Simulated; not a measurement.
# WS₃: geometry relaxation (part 1 of 3)

WS₃ (slab, 4 atoms in the cell), computed with DFT PBE+D3(BJ), scalar-relativistic, plane waves, PAW, PAW set soft_1, spin-polarised.

The input holds or restrains some coordinates. Forces given for the steps count only the free coordinates. Figures and captions count atoms from 1; the log counts them from 0 in places.

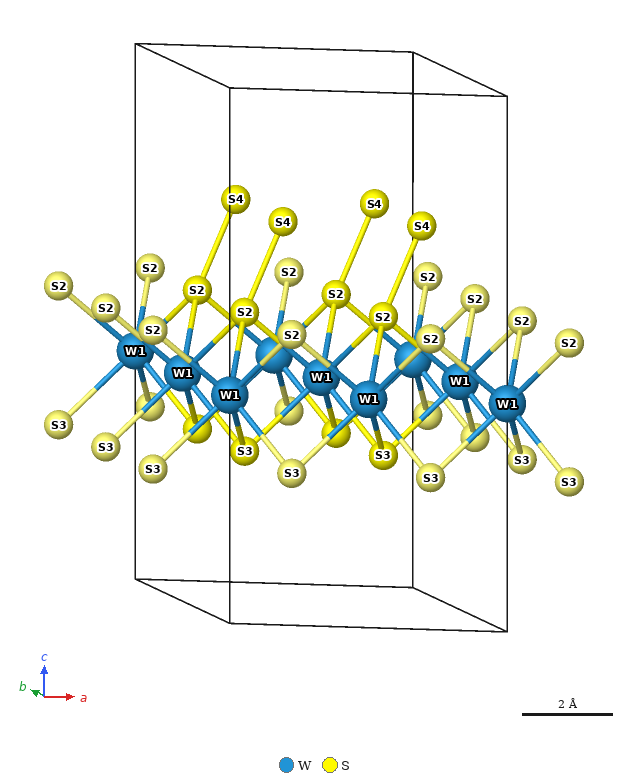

The input geometry (ball-and-stick view of the 2 × 2 repeat of the cell, with the vacuum cut short, seen slightly off an axis; neighbours outside the cell are drawn fainter; atoms are numbered from 1 in the order of the input). An atom can appear more than once, as a periodic image.

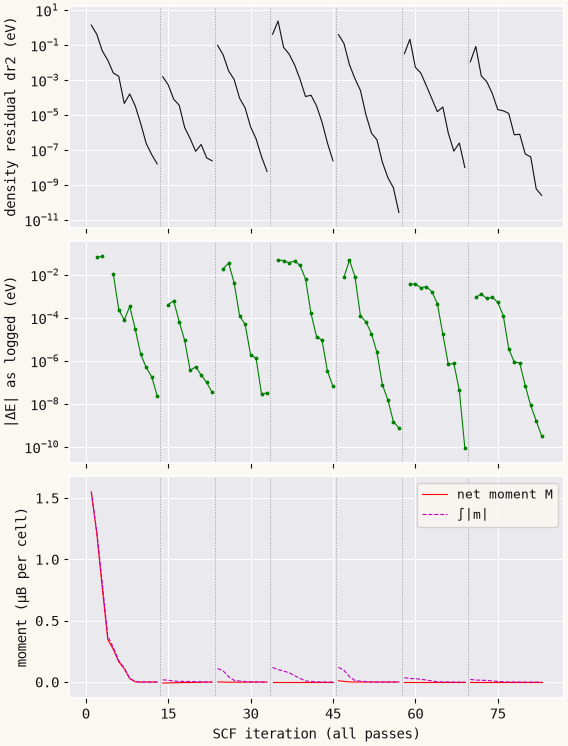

Convergence of the self-consistent field: density residual dr2, size of the energy change and magnetic moment against the SCF iteration. The dotted lines part the SCF passes of the relaxation: geometry steps, rejected trials and re-solves on a re-selected basis. The 7 passes take 10 to 14 iterations each, 83 in all. The net moment goes from 1.5 to 0.0 μB per cell, and ∫|m| falls to zero.

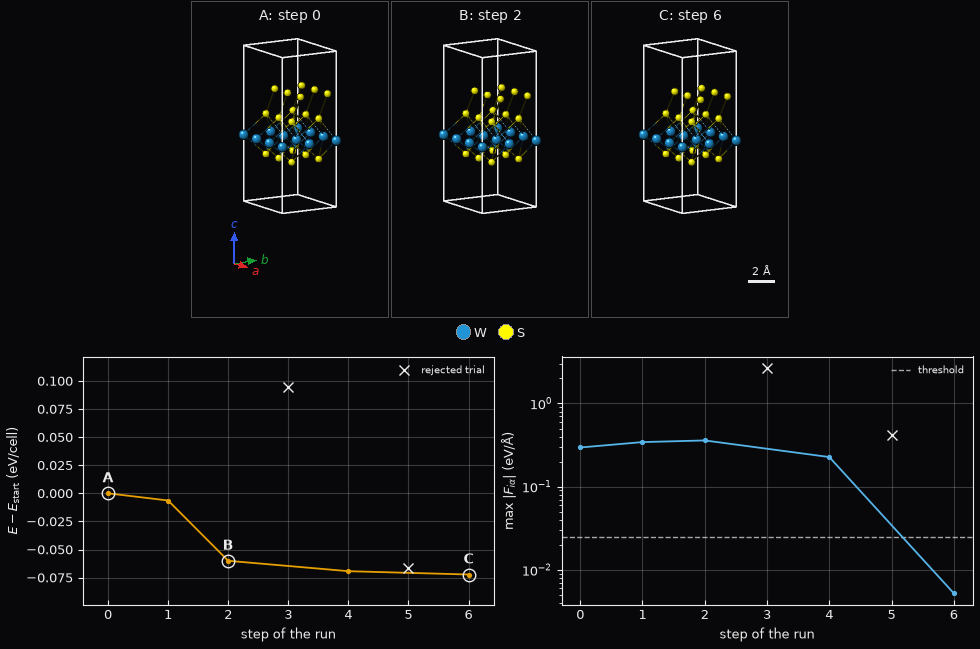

Frames of the restrained relaxation (ball-and-stick view of the 3 × 2 repeat of the cell, with the vacuum cut short, seen slightly off an axis) above the curves, on which the letters mark them (the first geometry is step 0 here and step 1 in the log).

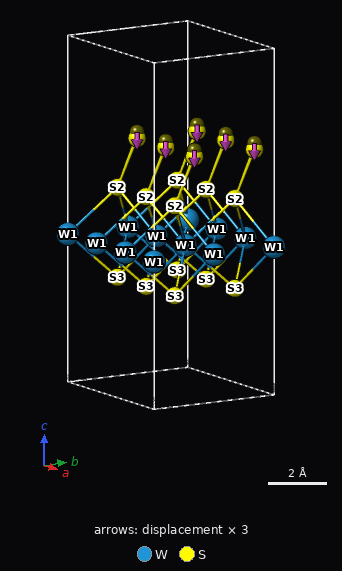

Start (faint) and end (solid) with the displacements as pink arrows, magnified 3 times (ball-and-stick view of the 3 × 2 repeat of the cell, with the vacuum cut short, seen slightly off an axis). The largest move is that of S4, 0.22 Å. W stays in place. The cell stays as it was. Among the contacts that change: S2–S4 2.205 → 2.009 Å. Among the angles that change: W1–S2–S4 106.4° → 103.8°. Over 6 geometry steps the energy falls by 72.2 meV per cell of the calculation. Largest force component: 0.3 eV/Å at the start, 0.0052 eV/Å at the end. The line search rejected the trial steps at points 3, 5 (counted from 0) and went back. (Atoms are counted from 1 in the order of the input.)

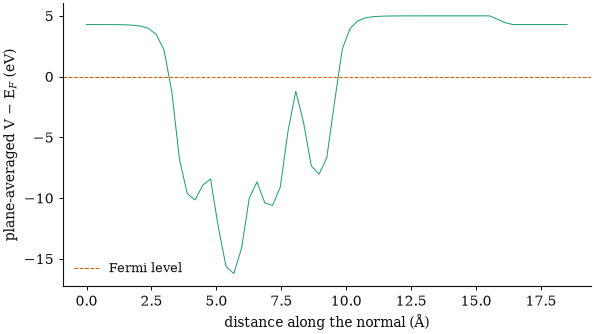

Plane average of the electrostatic potential energy of an electron across the cell, from the Fermi level. The vacuum level lies 5.00 eV above the Fermi level on the upper side and 4.29 eV on the lower.

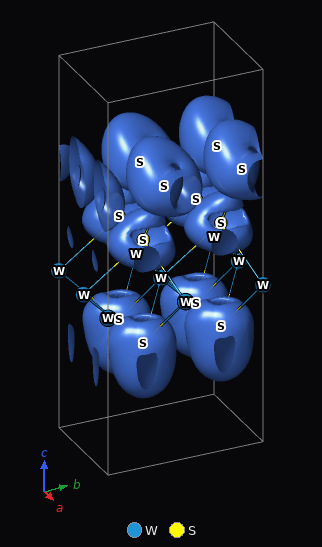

Isosurface of the ELF at 0.75 (blue), seen slightly off an axis. Only the valence region is drawn (cores and ρ < 0.01 e/Å³ removed). Sticks mark near contacts. Profiles from the grid: S–S (2.01 Å): the ELF peaks at about 0.85 between the atoms (a covalent bond). W–S (2.41 Å): the ELF is about 0.40 at the midpoint. The fields are those of the smooth PAW valence density.

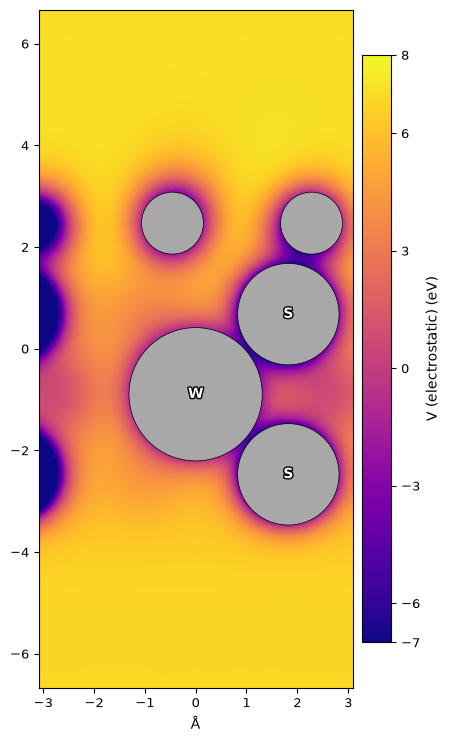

Electrostatic potential energy of an electron on the (110) plane of the calculation cell, a cut from vacuum to vacuum. Grey discs, where drawn, cover atomic cores. Atoms in the plane: W and S.

The input that produced these results follows, with the program's output.

**Input file**
```yaml
crystal:
  lattice:
    - [3.1595943651, 0.0, 0.0]
    - [-1.5797971825, 2.7362889858, 0.0]
    - [0.0, 0.0, 18.6518813475]
  atoms:
    - { symbol: W, position: [0.0, 0.0, 0.2989478954] }
    - { symbol: S, position: [0.3333333333, 0.6666666667, 0.3834402125] }
    - { symbol: S, position: [0.3333333333, 0.6666666667, 0.2144555783] }
    - { symbol: S, position: [0.6666666667, 0.8333333333, 0.4910914593], spin: 2.0 }
basis:
  ecutwfc: 420
kpoints:
  mp_grid: { grid: [9, 9, 1] }
hamiltonian:
  xc: pbe
  pseudopotentials: { kind: paw, paw: { folder: soft_1 } }
  dispersion: d3bj
scf:
  occupations: { method: gaussian, width: 0.05 }
output:
  forces: true
  eigenvalues: true
  populations: true
  write_density: true
  write_potential: true
  elf: true
  volumetric_format: npy
magnetization:
  spin_polarized: true
relax:
  adjacent_minimum: "off"
  f_tol: 0.025
  max_steps: 16
  constraints: [{ sites: [0, 1, 2] }, { sites: [3], fix: xy }]
efield:
  axis: 3
  dipole_correction: true
  ramp_width: 0.04
```

Launched with:
```bash
dft run input.yaml --threads 1 --pin off --max-ram 3072MiB --backend cpu --events-out ev --progress --plain --runs-dir out
```

**Log**
```
Engine: dft, aarch64-unknown-linux-gnu
Pseudopotentials: kind: paw
Pseudopotential: W, paw, valence charge 14, recommended cutoff 420 eV (normal), [file]
Pseudopotential: S, paw, valence charge 6, recommended cutoff 420 eV (normal), [file]
Functional definition: PBE
  parameter kappa = 0.804
  parameter beta = 0.06672455060314922
  exchange = pbe_x(kappa = kappa, mu = beta*pi^2/3)
  correlation = pbe_c(beta = beta)
Crystal: 4 atoms, lattice volume = 161.256 Å³
Basis set: ecut = 420 eV, 3135 PW (Γ), exchange–correlation on 48×48×250 points (8 copies of the dense FFT grid, shifted against one another)
Bands: 21, of which v1, the nominal top of the filled ones, is band 16 counted from 1 (15 counted from 0)
Symmetry: 2 space group operations
k-points: 25 of 81 (time reversal used)
Non-local potential: W, projectors of the file, l = 0: 3, l = 1: 2, l = 2: 2, l = 3: 1
Non-local potential: S, projectors of the file, l = 0: 2, l = 1: 2, l = 2: 1
PAW form: soft (Blöchl's): semilocal exchange-correlation on the pseudo side does not see the compensation charge
PAW one-centre angular grid: W, 590 points (default); XC on 64 Gauss nodes
PAW one-centre angular grid: S, 110 points (default); XC on 64 Gauss nodes
Initial density: superposition of atomic densities (neutral atoms: chi_scale 0, normalization atom)
Starting moments: Σ|m| = 2 μB on 1 of 4 sites
Initial wavefunctions: pseudopotential atomic-orbital guess
Functional: x = pbe(κ = 0.804, μ = 0.2195149727645171), c = pbe(β = 0.06672455060314922)
```

Run time: the PBE+D3(BJ) relaxation behind this (4 atoms in its input) took 3.7 min of wall time on one thread of Arm Neoverse V2, with a peak memory of 0.46 GiB. The host was shared, and the program was a development build.
